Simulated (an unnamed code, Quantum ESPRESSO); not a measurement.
The system is YHf, space group Pm-3m.

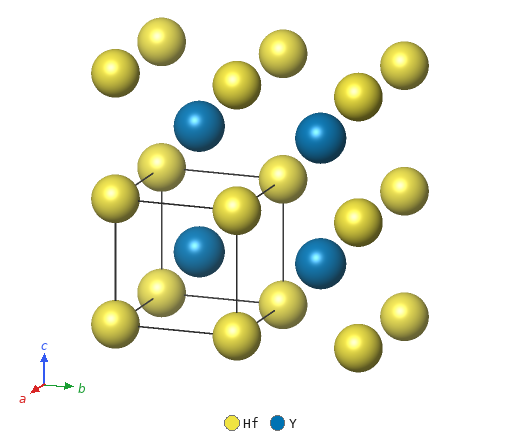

The structure (hafnium yellow, yttrium blue). 1×2×2 cells are drawn. Some periodic images of atoms are drawn too.

It takes space group Pm-3m (No. 221, cubic). The conventional cell has a = 3.647 Å, b = 3.647 Å, c = 3.647 Å, α = 90.00°, β = 90.00°, γ = 90.00°. Nearest to Hf lie 8 Y at 3.16 Å. Nearest to Y lie 8 Hf at 3.16 Å. Farther neighbours are not listed.

```xyz
2
Lattice="3.6470 0.0000 0.0000 0.0000 3.6470 0.0000 0.0000 0.0000 3.6470" Properties=species:S:1:pos:R:3 pbc="T T T"
Hf    0.0000    0.0000    0.0000
Y     1.8235    1.8235    1.8235
```

Computed with Quantum ESPRESSO 7.5: DFT LDA, scalar-relativistic, plane waves, JTH PAW pseudopotentials. Settings: cutoff 40 Ry, 8×8×8 k-mesh, Gaussian occupations, smearing width 0.02 Ry, acoustic sum rule “simple”.

Unit eigenvectors of the mass-weighted matrix after the sum rule; no LO-TO term.

The structure was built from a prototype and need not be the compound's stable phase.

Q: What does the calculation give for the vibrational modes at Γ?

2 atoms give 6 modes, of which three are translations at zero and 3 are optical. In the optical mode the centre of mass rests, so Y takes the share M(Hf)/(M(Y) + M(Hf)) = 67 % of the kinetic energy. The highest mode in this list at Γ, 148.4 cm⁻¹, has its largest share on Y (67 % of the kinetic energy).

The modes at Γ (shares of kinetic energy by element, %):

```csv
mode,frequency (cm⁻¹),symmetry,Hf %,Y %
1,0.0,acoustic,67,33
2,0.0,acoustic,67,33
3,0.0,acoustic,67,33
4,148.4,T1u,33,67
5,148.4,T1u,33,67
6,148.4,T1u,33,67
```

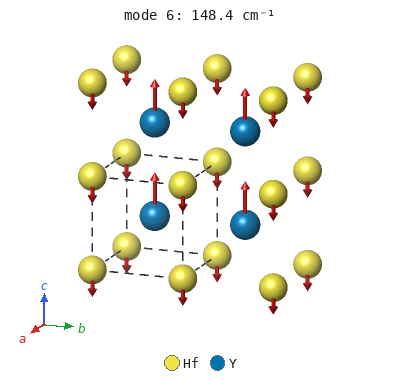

Displacement patterns of mode 6 at Γ; arrows are exaggerated. 1×2×2 cells are drawn.

Measured cost of this study's runs, whether or not they are used above (LDA, YHf, 2 atoms, k-mesh 8×8×8, cutoff 40 Ry), on shared hosts:

| program | run | q-mesh | hardware | wall time |
| --- | --- | --- | --- | --- |
| Quantum ESPRESSO's pw.x | SCF | – | 4 MPI ranks of Arm Neoverse V1 | 5.9 s |
| Quantum ESPRESSO's ph.x | phonons by linear response | 2×2×2 | 4 MPI ranks of Arm Neoverse V1 | 8.2 min |
| Quantum ESPRESSO's dynmat.x | zone-centre modes, IR and Raman | – | 1 thread of Arm Neoverse V1 | 0.44 s |

Each time is that of one step. Some steps read the files of earlier runs, which need not all be listed here.

[Host names and launcher messages were left out of these logs when they were recorded.]

[Logs are printed without paths, hosts, clocks, repeated set-up lines and the standing remarks that a program may print on its own settings, such as how far it seeks lower states.]

[Hosts, paths, dates, database ids (printed as entryN), source tags and the programs' standing remarks are cut or masked in the printed files.]
